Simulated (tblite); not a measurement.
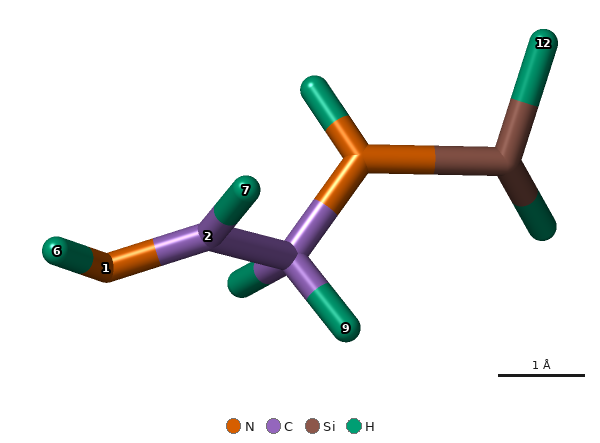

*The input geometry (stick view, seen at a tilt; atoms are numbered from 1 in the order of the input).*

**Energy and gradient calculation of C2H7N2Si**

C2H7N2Si, multiplicity 4, computed with GFN2-xTB, R-SCC (tblite 0.8.0).

The geometry is that of the parent species in another charge or spin state. The geometry comes from this level: GFN2-xTB.

**Input file (calc.py)**
```python
import json
import numpy as np
from ase.io import read
from tblite.ase import TBLite
from ase.units import Debye

molecule = read("geom.xyz")
start = molecule.get_positions()

molecule.calc = TBLite(method="GFN2-xTB", charge=0, multiplicity=4, accuracy=0.1)
print(f"Energy: {molecule.get_potential_energy():.6f} eV")
print(f"Dipole: {np.linalg.norm(molecule.get_dipole_moment()) / Debye:.4f} D")
for a, q in zip(molecule, molecule.get_charges()):
    print(f"{a.symbol}{a.index + 1} {q:+.4f}")
print("Forces (eV/angstrom):")
for a, F in zip(molecule, molecule.get_forces()):
    print(f"{a.symbol:<2} {F[0]:11.6f} {F[1]:11.6f} {F[2]:11.6f}")
json.dump(dict(energy=molecule.get_potential_energy(), forces=molecule.get_forces().tolist(), dipole=molecule.get_dipole_moment().tolist(), charges=molecule.get_charges().tolist(),
               symbols=molecule.get_chemical_symbols(), start=start.tolist(), final=molecule.positions.tolist()), open("results.json", "w"))
```

**File geom.xyz**
```
12

N     -0.898910     1.845780     1.714480
C     -0.472450     1.389260     0.627970
C      0.288810     0.098330     0.585850
N     -0.126920    -0.714850    -0.526830
Si     0.930290    -1.542760    -1.596890
H     -1.401420     2.729330     1.655960
H     -0.615180     1.850490    -0.359920
H      0.172840    -0.412230     1.550650
H      1.350110     0.333880     0.452120
H     -1.099370    -0.980640    -0.464500
H      1.771520    -2.552750    -0.956430
H      0.100690    -2.043850    -2.682480
```

Run on 1 thread of Intel Xeon @ 2.70GHz, 189 GiB of memory available, shared host.

Launch command:
```bash
python calc.py
```

**The program's output**
```
------------------------------------------------------------
  cycle        total energy    energy error   density error
------------------------------------------------------------
      1     -14.85030153389  -1.5046299E+01   2.0939541E-01
      2     -14.63176349553   2.1853804E-01   2.6020905E-01
      3     -15.15840660907  -5.2664311E-01   9.6595465E-02
      4     -15.17350784492  -1.5101236E-02   7.8875924E-02
      5     -15.03360644740   1.3990140E-01   1.0852554E-01
      6     -15.17797501537  -1.4436857E-01   4.6357397E-02
      7     -15.17868582694  -7.1081157E-04   3.3617608E-02
      8     -15.18078176794  -2.0959410E-03   1.9551739E-02
      9     -15.18154851768  -7.6674974E-04   1.6463965E-02
     10     -15.18256975805  -1.0212404E-03   7.3708073E-03
     11     -15.18268772486  -1.1796681E-04   3.8362990E-03
     12     -15.18270158029  -1.3855427E-05   1.4064725E-03
     13     -15.18271235245  -1.0772158E-05   6.0546242E-04
     14     -15.18271544203  -3.0895785E-06   4.4525701E-04
     15     -15.18271827318  -2.8311568E-06   3.9639174E-05
     16     -15.18271825183   2.1348251E-08   4.8807984E-05
     17     -15.18271828847  -3.6638573E-08   4.9821060E-06
     18     -15.18271828856  -8.4881435E-11   1.2192391E-06
------------------------------------------------------------

 total:                                   0.008 sec
Energy: -413.142808 eV
Dipole: 1.2549 D
N1 -0.2843
C2 -0.0459
C3 +0.0313
N4 -0.2995
Si5 +0.3296
H6 +0.1517
H7 +0.0590
H8 +0.0547
H9 +0.0252
H10 +0.1430
H11 -0.0757
H12 -0.0892
Forces (eV/angstrom):
N    -2.739433    3.298344    3.917540
C     1.897908   -2.479287   -4.502347
C     0.063476    0.226209   -0.557512
N    -0.051379    0.081815    0.741328
Si    0.510673   -0.321340   -0.478417
H     0.221874   -0.443150    0.783233
H     0.112743   -0.063736    0.394690
H    -0.156659    0.093693   -0.113731
H     0.408124   -0.393320   -0.254392
H    -0.196425   -0.063365    0.039411
H    -0.072207    0.024407    0.004506
H     0.001304    0.039729    0.025691
```

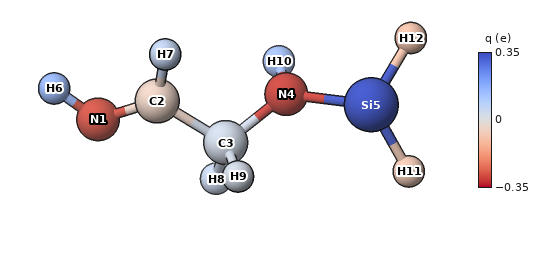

*Mulliken charges, as the colour of each atom (ball-and-stick view, seen at a tilt; atoms are numbered from 1 in the order of the input).*

By element: N −0.30 to −0.28, C −0.05 to +0.03, Si +0.33 and H −0.09 to +0.15 e.

**Summary**

```csv
quantity,value
outcome,converged
total energy,−15.182718 hartree
largest force,5.808 eV/Å
dipole moment,1.25 D
wall time,1 s
peak memory,0.086 GiB
```

The record of the run, not the program, notes: no spin polarisation.
